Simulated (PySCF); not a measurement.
C₁₀H₁₀Cl₂Zr (ZrCp2Cl2)

Input file:

```
{"job": {"xc": "PBE0", "basis": {"default": "pcJ-1", "Zr": "dyall-v2z", "Cl": "us-pcJ-1"}, "rel": "nr", "kind": "hnmr"}, "charge": 0, "multiplicity": 1}
Zr     0.681019    -0.034503    -0.001096
C     -1.336770     0.229568     1.470437
C     -0.412351     1.216321     1.878494
C      0.701687     0.556210     2.463046
C      0.472189    -0.830439     2.396450
C     -0.778341    -1.040864     1.758738
H     -2.307928     0.412389     1.014029
H     -0.530328     2.294134     1.771366
H      1.594654     1.041595     2.851781
H      1.157261    -1.608732     2.725280
H     -1.238055    -2.008068     1.557068
C     -1.205122    -0.609826    -1.534437
C     -0.057498    -1.183976    -2.121112
C      0.804661    -0.133464    -2.521420
C      0.173584     1.092653    -2.210143
C     -1.058933     0.805875    -1.583194
H     -2.059965    -1.154158    -1.135489
H      0.151860    -2.247928    -2.213505
H      1.791414    -0.250740    -2.966495
H      0.589912     2.083788    -2.378017
H     -1.781726     1.541176    -1.231933
Cl     2.312849     1.741508    -0.007471
Cl     2.193189    -1.922848    -0.004115
```

Command:

```sh
OMP_NUM_THREADS=2 python heavy_run.py task.json out
```

Geometry: PBE0-D3(BJ)/def2-SVP.

Method: PySCF, PBE0/pcJ-1 Zr:dyall-v2z Cl:us-pcJ-1, SCF density, gas phase, non-relativistic.

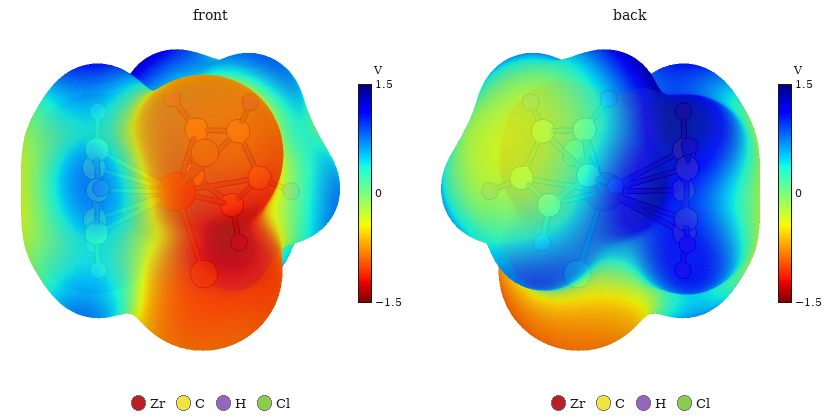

Figure 1. The electrostatic potential painted on the density surface at 0.001 e/bohr³, seen from the front and from behind; the colour scale runs from red (negative) to blue (positive).

> Where is the surface potential most negative and most positive?

The most negative region (about −1.3 V) lies over Cl22 and Cl23, the most positive (about +1.4 V) over H7 and H17.

> What dipole moment does the calculation give?

Its dipole moment is 4.78 D.

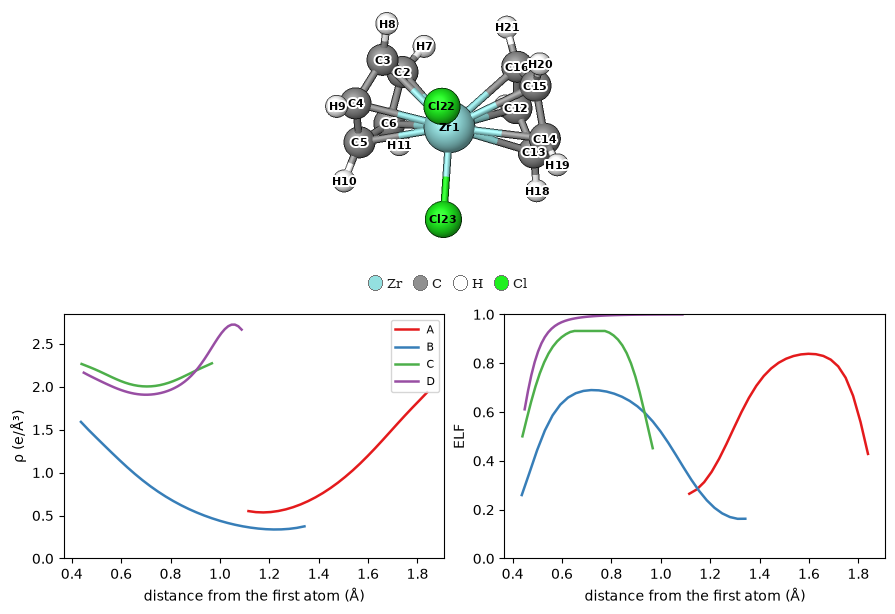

Figure 2. Electron density and electron localisation function along straight lines between neighbouring atoms. The curves leave out the atomic cores. The structure is drawn too.

> Which curve belongs to which contact (C–C, C–H, C–Zr and Zr–Cl)? The first atom named is at distance zero.

Curve A: Zr–Cl (2.41 Å): the density is about 0.54 e/Å³ at the midpoint; the ELF peaks at about 0.85 in the valence shell of Cl, 0.8 Å from its nucleus, and is about 0.35 at the midpoint. Curve B: C–Zr (2.50 Å): ρ is about 0.34 e/Å³ halfway; the ELF peaks at about 0.70 in the valence shell of C, 0.7 Å from its nucleus, and is about 0.20 at the midpoint. Curve C: C–C (1.41 Å): ρ at the midpoint is about 2 e/Å³; the ELF peaks at about 0.95 between the atoms: localised, covalent bonding. Curve D: C–H (1.09 Å): ρ is about 2 e/Å³ halfway; the ELF climbs to about 1 towards the hydrogen, as it does in any bond to H; an ordinary covalent bond to hydrogen.

Time and hardware: the PySCF run behind this (23 atoms in its input) took 6.1 min on 2 threads of Intel Xeon 6975P-C, with a peak memory of 4.2 GiB. The host was shared with other jobs, which can slow a run.
